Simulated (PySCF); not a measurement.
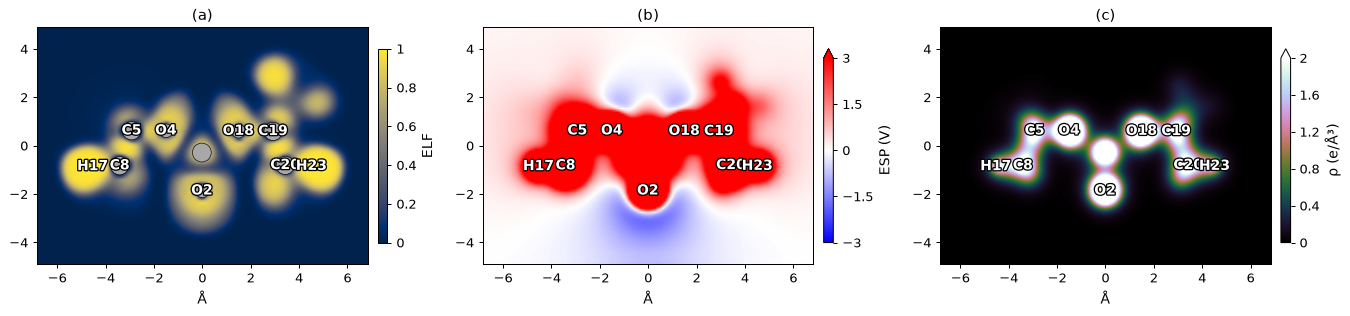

Figure. C$_{8}$H$_{18}$MoO$_{4}$ (SMILES CC(C)(C)[O][Mo](=[O])(=[O])[O]C(C)(C)C). (a) electron localisation function; (b) electrostatic potential; (c) electron density on the plane of atoms C5, C8 and H17. Grey discs cover the atomic cores in the ELF map.

Geometry: PBE0-D3(BJ)/def2-SVP; core potentials replace the inner electrons of Mo.

The calculation used CAM-B3LYP/def2-SVPD, SCF density, gas phase, scalar-relativistic core potentials on the heavy atoms (PySCF 2.14.0).

```tsv
atom	x (Å)	y (Å)	z (Å)
Mo	0.4389	0.0109	0.7300
O	-0.0389	0.0469	2.3411
O	2.1212	-0.0060	0.7290
O	-0.1920	1.4993	-0.1614
C	-0.0719	2.9252	-0.1913
C	1.1821	3.2643	-0.9859
C	-1.3286	3.4409	-0.8779
C	0.0234	3.4369	1.2407
H	1.3182	4.3541	-1.0508
H	2.0712	2.8311	-0.5034
H	1.1096	2.8592	-2.0059
H	-1.4129	3.0165	-1.8888
H	-1.3021	4.5376	-0.9587
H	-2.2219	3.1527	-0.3050
H	0.9294	3.0517	1.7342
H	-0.8511	3.1164	1.8257
H	0.0679	4.5358	1.2542
O	-0.2240	-1.5006	-0.0949
C	-0.1524	-2.9293	-0.0663
C	-0.4083	-3.3953	1.3612
C	-1.2407	-3.4215	-1.0100
C	1.2325	-3.3398	-0.5467
H	-0.4051	-4.4941	1.4143
H	0.3696	-3.0178	2.0425
H	-1.3827	-3.0303	1.7171
H	-2.2269	-3.0766	-0.6669
H	-1.2481	-4.5206	-1.0513
H	-1.0708	-3.0330	-2.0246
H	2.0100	-2.9269	0.1139
H	1.4118	-2.9635	-1.5646
H	1.3312	-4.4354	-0.5561
```

Question: Describe what can be read from this map.

Answer:
- Atoms in the plane: O, C and H.
- C–O (1.43 Å): ρ at the midpoint is about 1.9 e/Å³, with its minimum of 1.6 e/Å³ about 0.5 Å from C; the ELF peaks at about 0.90 between the atoms; a shared but strongly polarised pair.
- C–C (1.52 Å): ρ at the midpoint is about 1.7 e/Å³; the ELF peaks at about 0.95 between the atoms; localised, covalent bonding.
- C–H (1.10 Å): ρ is about 1.9 e/Å³ halfway; the ELF climbs to about 1 towards the hydrogen, as it does in any bond to H; a covalent bond by its length.
- Outside the dense part of the molecule the potential is most negative (−1.7 V) near O2.

Run time: the TDDFT CAM-B3LYP/def2-SVPD run behind this (31 atoms in its input) took 3.6 min (wall time) on 2 threads of AMD EPYC 7R43, with a peak memory of 4.3 GiB. The host was shared with other jobs.
